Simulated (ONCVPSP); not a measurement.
# Pseudopotential generation for Al: ONCV, LDA (Perdew-Wang 92)

Do these settings give a usable potential? It is generated, then checked for transferability, scattering, ghosts and hardness.

Method: ONCVPSP 4.0.1, LDA (Perdew-Wang 92), scalar-relativistic.

## Step 1: The design

The settings as typed:

```
element                 : aluminium (Al, Z = 13)
type                    : optimised norm-conserving Vanderbilt (ONCV)
frozen core             : [Ne]
valence charge          : 3
reference configuration : 3s2 3p1
partial waves           : 3s: rc 2.25 bohr, ncon 4, nbas 7, qcut 3.6 1/bohr, 2 projectors, debl 0.4 Ha; 3p: rc 1.90 bohr, ncon 4, nbas 7, qcut 3.5 1/bohr, 2 projectors, debl 1.3 Ha; d scattering state at 0.38 Ha: rc 2.20 bohr, ncon 3, nbas 7, qcut 4.4 1/bohr, 3 projectors, debl 1.4 Ha
local potential         : polynomial inside 1.65 bohr (lpopt 5, dvloc0 0 Ha)
core correction         : Teter function, fcfact 3, rcfact 1.05
```

## Step 2: Generation

Al.dat

```
# ATOM AND REFERENCE CONFIGURATION
# atsym  z   nc   nv     iexc    psfile
  Al 13.00    3    2  -001012      upf
#
#   n    l    f
    1    0    2.00
    2    0    2.00
    2    1    6.00
    3    0    2.00
    3    1    1.00
#
# PSEUDOPOTENTIAL AND OPTIMIZATION
# lmax
    2
#
#   l,   rc,      ep,       ncon, nbas, qcut
    0    2.25    0.00    4    7    3.60
    1    1.90    0.00    4    7    3.50
    2    2.20    0.38    3    7    4.40
#
# LOCAL POTENTIAL
# lloc, lpopt,  rc(5),   dvloc0
    4    5    1.65    0.00
#
# VANDERBILT-KLEINMAN-BYLANDER PROJECTORs
# l, nproj, debl
    0    2    0.40
    1    2    1.30
    2    3    1.40
#
# MODEL CORE CHARGE
# icmod, fcfact, rcfact
    3    3.00    1.05
#
# LOG DERIVATIVE ANALYSIS
# epsh1, epsh2, depsh
   -2.00    5.00    0.02
#
# OUTPUT GRID
# rlmax, drl
    6.00    0.01
#
# TEST CONFIGURATIONS
# ncnf
    4
# nvcnf
#   n    l    f
    2
    3    0    2.00
    3    1    0.00
#
    2
    3    0    1.00
    3    1    0.00
#
    2
    3    0    2.00
    3    1    0.50
#
    2
    3    0    1.00
    3    1    2.00
#
```

Command:

```
$ oncvpsp.x < Al.dat > Al.out
```

Output in Al.out (without the consistency checks and plot data):

```text
ONCVPSP  (Optimized Norm-Conservinng Vanderbilt PSeudopotential)
scalar-relativistic version 4.0.1

#   n    l    f        energy (Ha)
    1    0    2.00    -5.5281940E+01
    2    0    2.00    -3.9508576E+00
    2    1    6.00    -2.5622893E+00
    3    0    2.00    -2.8775247E-01
    3    1    1.00    -1.0230788E-01

Reference configufation results
  iterations    24
  all-electron total energy (Ha)   -2.41766020D+02

Begin loop to  construct optimized pseudo wave functions
and semi-local pseudopoentials for all angular momenta

   Wellstate for l =  0  n =  4
     eigenvalue =   0.1122
     asymptotic potential =   0.6122
     half-point radius =  8.7022

Calculating optimized projector #   1

 for l=   0

    Fraction of norm inside rc  0.441796
    Optimizing pswf for qcut=   3.59 a_B^-1,  ecut=   6.45 Ha
    Residual kinetic energy error=  2.15D-04 Ha

    Energy error per electron        Cutoff
         Ha          eV             Ha
         0.01000     0.27211        3.24
         0.00100     0.02721        5.21
         0.00010     0.00272        9.66
         0.00001     0.00027       22.19

Calculating optimized projector #   2

 for l=   0

    Fraction of norm inside rc  0.125656
    Optimizing pswf for qcut=   3.59 a_B^-1,  ecut=   6.45 Ha
    Residual kinetic energy error=  1.29D-04 Ha

    Energy error per electron        Cutoff
         Ha          eV             Ha
         0.01000     0.27211        2.62
         0.00100     0.02721        4.90
         0.00010     0.00272        6.93
         0.00001     0.00027       14.22

   Wellstate for l =  1  n =  4
     eigenvalue =   1.1977
     asymptotic potential =   1.6977
     half-point radius =  3.4818

Calculating optimized projector #   1

 for l=   1

    Fraction of norm inside rc  0.130087
    Optimizing pswf for qcut=   3.50 a_B^-1,  ecut=   6.12 Ha
    Residual kinetic energy error=  5.02D-05 Ha

    Energy error per electron        Cutoff
         Ha          eV             Ha
         0.01000     0.27211        1.30
         0.00100     0.02721        2.17
         0.00010     0.00272        3.93
         0.00001     0.00027       33.93

Calculating optimized projector #   2

 for l=   1

    Fraction of norm inside rc  0.257294
    Optimizing pswf for qcut=   3.50 a_B^-1,  ecut=   6.12 Ha
    Residual kinetic energy error=  1.20D-02 Ha

    Energy error per electron        Cutoff
         Ha          eV             Ha
         0.01000     0.27211       10.17
         0.00100     0.02721       48.07
         0.00010     0.00272       57.53
         0.00001     0.00027       75.59

   Wellstate for l =  2  n =  3
     eigenvalue =   0.3800
     asymptotic potential =   0.8800
     half-point radius =  3.5213

   Wellstate for l =  2  n =  5
     eigenvalue =   1.7800
     asymptotic potential =   2.2800
     half-point radius =  4.7721

   Wellstate for l =  2  n =  5
     eigenvalue =   3.1800
     asymptotic potential =   3.6800
     half-point radius =  3.4698

Calculating optimized projector #   1

 for l=   2

    Fraction of norm inside rc  0.361618
    Optimizing pswf for qcut=   4.40 a_B^-1,  ecut=   9.66 Ha
    Residual kinetic energy error=  2.00D-04 Ha

    Energy error per electron        Cutoff
         Ha          eV             Ha
         0.01000     0.27211        5.40
         0.00100     0.02721        8.13
         0.00010     0.00272       12.56
         0.00001     0.00027       39.63

Calculating optimized projector #   2

 for l=   2

    Fraction of norm inside rc  0.189068
    Optimizing pswf for qcut=   4.40 a_B^-1,  ecut=   9.66 Ha
    Residual kinetic energy error=  4.72D-03 Ha

    Energy error per electron        Cutoff
         Ha          eV             Ha
         0.01000     0.27211        8.61
         0.00100     0.02721       12.48
         0.00010     0.00272       44.46
         0.00001     0.00027       60.72

Calculating optimized projector #   3

 for l=   2

    Fraction of norm inside rc  0.261509
    Optimizing pswf for qcut=   4.40 a_B^-1,  ecut=   9.66 Ha
    Residual kinetic energy error=  3.42D-02 Ha

    Energy error per electron        Cutoff
         Ha          eV             Ha
         0.01000     0.27211       11.77
         0.00100     0.02721       22.90
         0.00010     0.00272       64.60
         0.00001     0.00027      107.46

Construct Vanderbilt / Kleinmman-Bylander projectors

B matrix Hermiticity error, ll=   0
   1   2    8.7239E-06

  Orthonormal projector coefficients  3.6108E+00  5.3083E-01

B matrix Hermiticity error, ll=   1
   1   2    3.7715E-05

  Orthonormal projector coefficients  8.8000E+00  8.6690E-01

B matrix Hermiticity error, ll=   2
   1   2   -3.4008E-05
   1   3   -2.8376E-05
   2   3   -4.8740E-05

  Orthonormal projector coefficients -7.5792E+00 -1.5297E+00 -4.5996E-01

Model core correction analysis
  based on d2Exc/dn_idn_j

d2excae - all-electron derivatives

   -3.505743D-02   -2.673435D-02
   -2.673433D-02   -2.768781D-02

d2excps - pseudofunction derivatives with no core correction

   -4.065302D-02   -2.931151D-02
   -2.931428D-02   -2.887560D-02

rms 2nd derivative error    3.391881E-03

rmatch, rhocmatch    1.4031    0.3537

Teter function model core charge with specified parameters

d2excps - pseudofunction derivatives with core correction

   -3.903128D-02   -2.865284D-02
   -2.865455D-02   -2.860361D-02

rms 2nd derivative error    2.449389E-03

Pseudoatom total energy   -1.955207

Diagnostic tests using Vanderbilt-Kleinman-Bylander pseudopotentials
  1 or more projectors used as specified by nproj input data

   l    rcore       rmatch      e in        delta e   norm test  slope test

   0   2.2507190   2.3190557  -0.2877525  -0.0000009   1.0000167   1.0000269
   0   2.2507190   2.3190557   0.1122475   0.0000002   1.0000542   1.0000542

   1   1.9036093   1.9614070  -0.1023079   0.0000009   1.0000140   1.0000107
   1   1.9036093   1.9614070   1.1976921   0.0000041   1.0001018   1.0001018

   2   2.2106874   2.2778086   0.3800000  -0.0000716   0.9999943   0.9999943
   2   2.2106874   2.2778086   1.7800000  -0.0000156   1.0001472   1.0001472
   2   2.2106874   2.2778086   3.1800000  -0.0002579   1.0001871   1.0001871

 Testing for bound ghosts
   n   l    E NL Schr. Eq   E Basis Diag.   E Cutoff

   1   0       -0.287753       -0.285520     36.90

   2   1       -0.102307       -0.067291     60.65

 Testing for highly-localized positive-energy ghosts
       l    <radius>/rc     E Basis Diag.   E Cutoff

       0        0.903518        3.669617     36.90  WARNING - GHOST(+)

Test configuration 0

   n   l     f        eae           eps        diff
   1   0  2.0000  -55.28193956
   2   0  2.0000   -3.95085762
   2   1  6.0000   -2.56228932
   3   0  2.0000   -0.28775247   -0.28775337   -9.00D-07
   3   1  1.0000   -0.10230788   -0.10230695    9.32D-07

    Total energies and differences
      AE_ref= -2.41766020D+02  AE_tst= -2.41766020D+02  dif=  0.00D+00
      PS_ref= -1.95520651D+00  PS_tst= -1.95520651D+00  dif= -2.22D-16
      PSP excitation error=  2.22D-16

Test configuration 1

   n   l     f        eae           eps        diff
   1   0  2.0000  -55.59509056
   2   0  2.0000   -4.25826699
   2   1  6.0000   -2.87010140
   3   0  2.0000   -0.54817653   -0.54764750    5.29D-04

    Total energies and differences
      AE_ref= -2.41766020D+02  AE_tst= -2.41551372D+02  dif=  2.15D-01
      PS_ref= -1.95520651D+00  PS_tst= -1.74064694D+00  dif=  2.15D-01
      PSP excitation error=  8.83D-05

Test configuration 2

   n   l     f        eae           eps        diff
   1   0  2.0000  -56.06049498
   2   0  2.0000   -4.70961759
   2   1  6.0000   -3.32137754
   3   0  1.0000   -0.87938017   -0.87460547    4.77D-03

    Total energies and differences
      AE_ref= -2.41766020D+02  AE_tst= -2.40839522D+02  dif=  9.26D-01
      PS_ref= -1.95520651D+00  PS_tst= -1.03093373D+00  dif=  9.24D-01
      PSP excitation error=  2.23D-03

Test configuration 3

   n   l     f        eae           eps        diff
   1   0  2.0000  -55.42529014
   2   0  2.0000   -4.09222798
   2   1  6.0000   -2.70381688
   3   0  2.0000   -0.41075087   -0.41062160    1.29D-04
   3   1  0.5000   -0.21235058   -0.21228575    6.48D-05

    Total energies and differences
      AE_ref= -2.41766020D+02  AE_tst= -2.41688028D+02  dif=  7.80D-02
      PS_ref= -1.95520651D+00  PS_tst= -1.87722280D+00  dif=  7.80D-02
      PSP excitation error=  8.44D-06

Test configuration 4

   n   l     f        eae           eps        diff
   1   0  2.0000  -55.34897555
   2   0  2.0000   -4.01642083
   2   1  6.0000   -2.62730943
   3   0  1.0000   -0.31838364   -0.31805081    3.33D-04
   3   1  2.0000   -0.12515740   -0.12506457    9.28D-05

    Total energies and differences
      AE_ref= -2.41766020D+02  AE_tst= -2.41576580D+02  dif=  1.89D-01
      PS_ref= -1.95520651D+00  PS_tst= -1.76587689D+00  dif=  1.89D-01
      PSP excitation error=  1.11D-04
```

Run time: 3.1 s. Hardware: 1 thread, shared host.

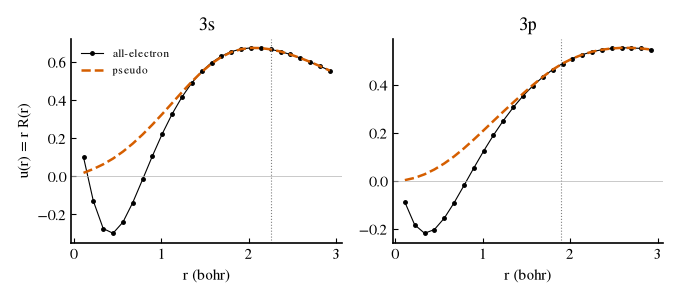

Bound waves of the atom and their pseudo partners (3s, 3p), with the matching radii dotted. The curves join 26 sampled radii.

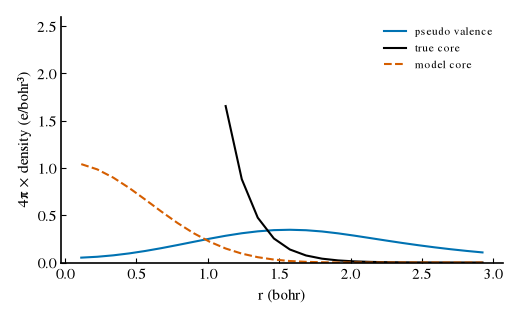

Valence density, true core and model core. The true core is left out near the nucleus, where the program caps it.

## Step 3: The configuration tests of the same run

Excitation and ionisation energies from 3s2 3p1, with the error of the potential.

```csv
valence configuration,charge,ΔE all-electron (eV),error AE − PS (meV)
3s2 3p0,+1,5.841,+2.4
3s1 3p0,+2,25.211,+61
3s2 3p0.5,+0.5,2.122,+0.2
3s1 3p2,0,5.155,+3.0
```

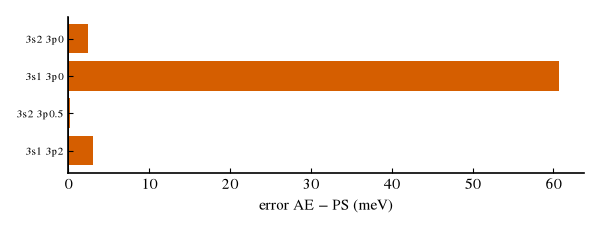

Error of the potential in each test configuration.

## Step 4: Logarithmic derivatives

Taken from the files of the generation run. The phase is arctan(r·R′/R) of the radial function R, unwrapped, with energies in Ha. A pole is an energy at which the radial function vanishes at the test radius. The pseudo phase is shifted by a multiple of π to meet the all-electron one at the reference energy. Levels narrower than the energy grid can be missing from the poles. The last column is the largest difference on the grid between −0.5 and +0.5 Ha.

| channel | radius (bohr) | reference (Ha) | poles AE | poles PS | window around the reference with phases within 0.05 rad (Ha) | largest difference near zero (rad) |
| --- | --- | --- | --- | --- | --- | --- |
| s | 2.28 | -0.29 | 0.79 | 0.79, 3.60 | below 2.1 | 0.000 |
| p | 1.93 | -0.10 | 2.14 | 2.11 | below 3.0 | 0.001 |
| d | 2.24 | 0.38 | 1.57 | 1.57 | the whole range | 0.000 |

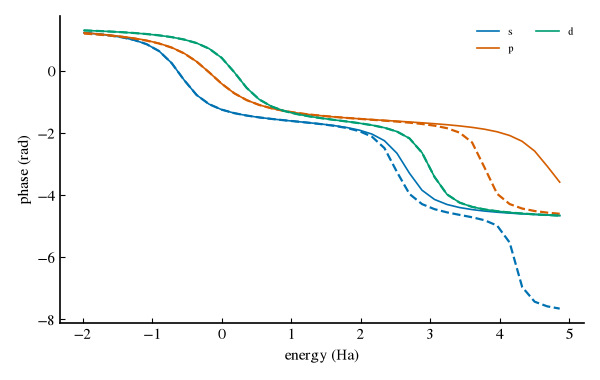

Phases by channel: all-electron solid, pseudo dashed.

## Step 5: Convergence and ghost test

Read off the output, the cutoffs (Ha) at which the residual kinetic energy of the hardest occupied pseudo-wave falls to 1 and 0.1 mHa per electron: 5.2 Ha and 9.7 Ha.

The program's own ghost test: no bound ghost flagged; GHOST(+) flagged for s at 99.9 eV.

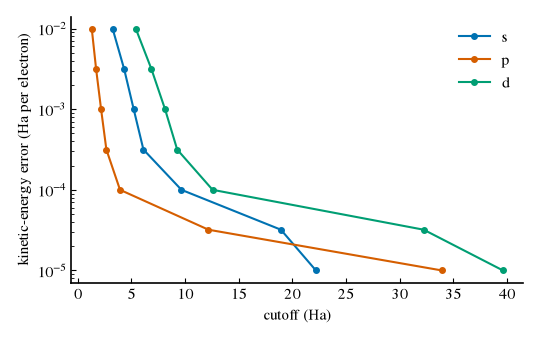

Convergence profile of the first projector's wave in each channel.

## Step 6: Outcome

```
                                                quantity                 value
  cutoffs for 1 and 0.1 mHa per electron, occupied waves     5.2 Ha and 9.7 Ha
                                            bound ghosts            none found
                                          GHOST(+) flags           s at 100 eV
                            largest test error (AE − PS)  +61 meV, for 3s1 3p0
largest phase difference near zero energy, channels read             0.001 rad
 rms error of d²Exc/dn², without and with the model core     3.39 and 2.45 mHa
```

**Reading.** By total energies transferability is fair: the largest error is 61 meV on 25.2 eV, for 3s1 3p0. By its cutoff, 5.2 Ha for the looser tolerance, it is soft on the atom at that tolerance. At the looser tolerance the 3s wave is the slowest; 3p needs 2 Ha. That counts occupied waves only; other projectors can need more. The program's ghost test flags no bound state. Near zero energy the phases of the channels with partial waves agree within 0.001 rad. The program also flags highly localised states, GHOST(+) (s).
